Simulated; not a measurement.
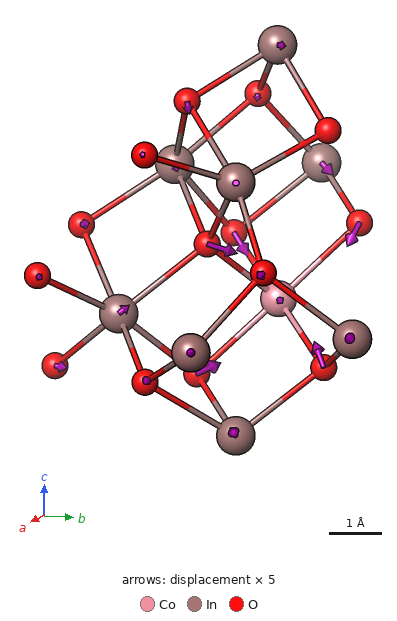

This is a relaxation of a defect cell of composition CoIn$_{31}$O$_{48}$. The starting structure is drawn; purple arrows show the displacements, magnified 5 times.

The picture is a ball-and-stick view of the atoms within 4.2 Å of the atom that moves most (axes of the cell of the calculation), seen slightly off an axis.

The atoms of the start lie slightly off their symmetric places, so part of the fall in energy undoes that.

Computed with DFT, PBEsol, PAW, plane waves. (plane-wave cutoff 420 eV; k-point mesh 1 × 1 × 1; mesh shifted by (0.25, 0.25, 0.25); collinear spin; atoms relaxed in a fixed cell; force threshold 0.03 eV/Å; at most 80 steps)

What did the optimiser do to the structure, and how much energy did it gain?

An O atom moves most: 0.13 Å along [−2 3 −1]. By element the largest moves are O 0.13 Å, In 0.11 Å, Co 0.03 Å. The cell doesn't change. Some distances before and after: Co–O 2.202 → 2.058 Å, Co–O 2.174 → 2.066 Å, Co–O 2.130 → 2.050 Å, In–O 2.170 → 2.232 Å. Among the angles between lasting bonds that change: Co–O–In 125.0° → 129.6°, In–O–In 125.6° → 121.3°, O–In–O 109.8° → 113.8°. After 3 geometry steps the energy has fallen by 0.849 eV per cell of the calculation. The largest force component goes from 1.1 to 0.027 eV/Å. The run took 14 s on 1 × NVIDIA GB200 with 8 threads of Arm Neoverse-V2, peak memory 2.1 GiB.
